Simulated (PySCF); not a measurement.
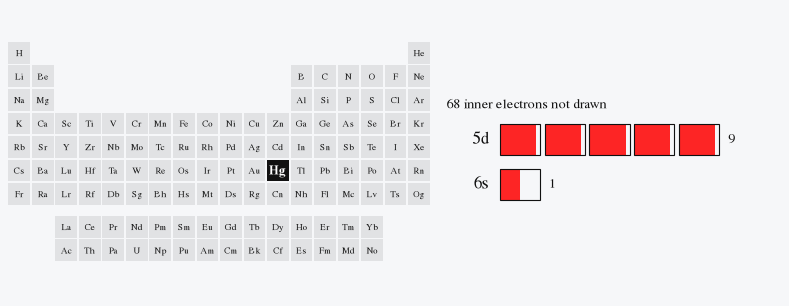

Figure 1. Left, the place of mercury in the periodic table; right, the outer shells of the nominal configuration: a box for each of the 2l + 1 orbitals, shaded by the share of the shell that is filled, with the electron count at the right.

## Run report: Hg²⁺, atomic calculation

- system: Hg²⁺, configuration 1s2 2s2 2p6 3s2 3p6 3d10 4s2 4p6 4d10 4f14 5s2 5p6 5d9 6s1, multiplicity 3.
- method: unrestricted HSE06, ANO-RCC-VTZP, spin-free X2C-1e, Gaussian nucleus (PySCF)

## Input file
```python
from pyscf import gto, scf, dft, mp, cc
import basis_set_exchange as bse
mol = gto.M(atom="Hg 0 0 0", charge=2, spin=2, symmetry="D2h",
            basis=gto.basis.parse(bse.get_basis("ANO-RCC-VTZP", elements=["Hg"], fmt="nwchem")),
            nucmod="G")
mf = dft.UKS(mol, xc="HSE06").sfx2c1e()
mf.irrep_nelec = {'Ag': (12, 10), 'B1g': (3, 3), 'B2g': (3, 3), 'B3g': (3, 3), 'Au': (1, 1), 'B1u': (6, 6), 'B2u': (6, 6), 'B3u': (6, 6)}
mf.kernel()
```

The script is an equivalent of what the driver set up; the driver started from orbitals of its own, so the log can be shorter than this script's would be, and it computed the properties (radii, ⟨L²⟩, response) afterwards. It held the occupations shell by shell, which the script's counts by irreducible representation don't always enforce.

Hardware: 1 CPU thread, shared host.

## The program's output (extracts)
```
damping factor = 0
level_shift factor = 0
DIIS = <class 'pyscf.scf.diis.CDIIS'>
diis_start_cycle = 1
diis_space = 10
diis_damp = 0
SCF conv_tol = 1e-09
SCF conv_tol_grad = None
number electrons alpha = 40  beta = 38
XC functionals = HSE06
    J. Heyd, G. E. Scuseria, and M. Ernzerhof.,  J. Chem. Phys. 118, 8207 (2003)
    J. Heyd, G. E. Scuseria, and M. Ernzerhof.,  J. Chem. Phys. 124, 219906 (2006)
    A. V. Krukau, O. A. Vydrov, A. F. Izmaylov, and G. E. Scuseria.,  J. Chem. Phys. 125, 224106 (2006)
cycle= 1 E= -19623.3807679626  delta_E= -0.0127  |g|= 0.142  |ddm|= 0.101
cycle= 2 E= -19623.3809655273  delta_E= -0.000198  |g|= 0.122  |ddm|= 0.0438
cycle= 3 E= -19623.3824841491  delta_E= -0.00152  |g|= 0.00948  |ddm|= 0.026
cycle= 4 E= -19623.382500948  delta_E= -1.68e-05  |g|= 0.000336  |ddm|= 0.00338
cycle= 5 E= -19623.3825009977  delta_E= -4.97e-08  |g|= 7.63e-05  |ddm|= 0.000337
cycle= 6 E= -19623.3825010009  delta_E= -3.21e-09  |g|= 1.21e-05  |ddm|= 0.0001
cycle= 7 E= -19623.382501001  delta_E= -1.38e-10  |g|= 7.21e-07  |ddm|= 2.91e-05
converged SCF energy = -19623.382501001  <S^2> = 2.0008286  2S+1 = 3.0005524
```

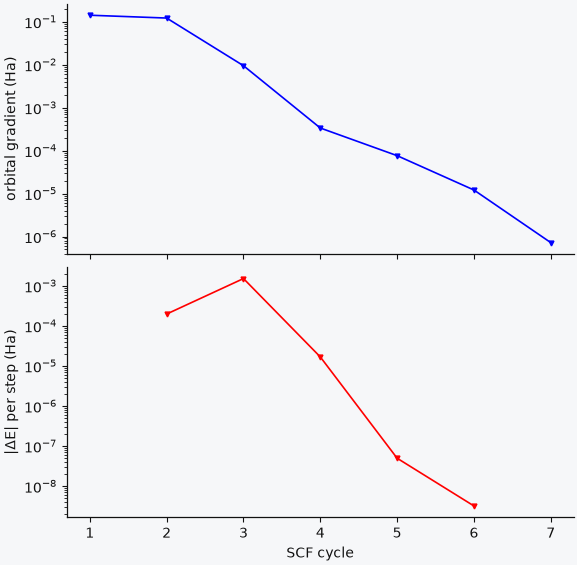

Figure 2. Convergence: orbital gradient and change of the energy from step to step (the smallest changes aren't drawn) against the SCF cycle. The residual falls at every step. It goes from 0.14 to 7.2×10⁻⁷ in 7 steps.

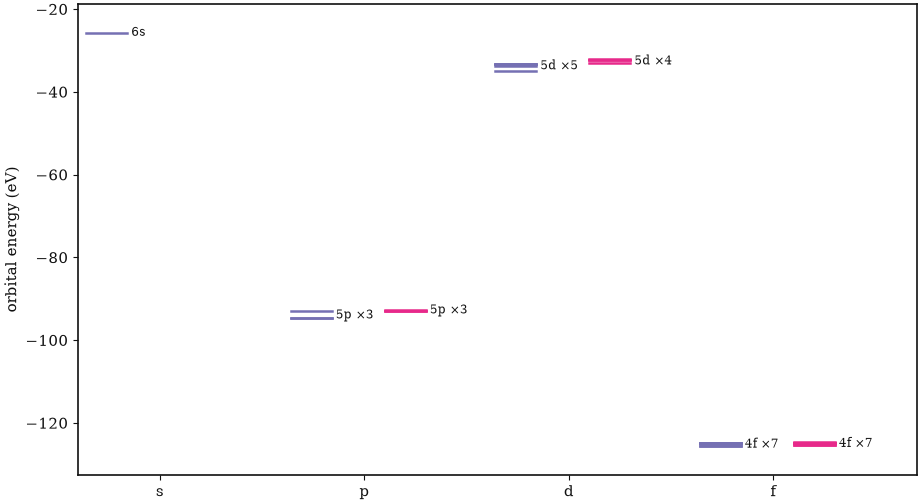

Figure 3. Orbital energies of the mean field, from the top down to −125.6 eV, by angular momentum, α spin at the left of each column and β at the right; ×n counts the orbitals under one label. Empty levels that the record names by l alone aren't drawn. The highest filled orbital is 6s α at −25.7 eV, the lowest empty one d β at −29.1 eV.

## Summary

```
      quantity                   value
       outcome               converged
  total energy     −19623.3825 hartree
          ⟨S²⟩                   2.001
          ⟨L²⟩                    6.01
SCF iterations                       7
      CPU time  48 s (integrals apart)
```

## Notes

This is not the ground configuration of the species.
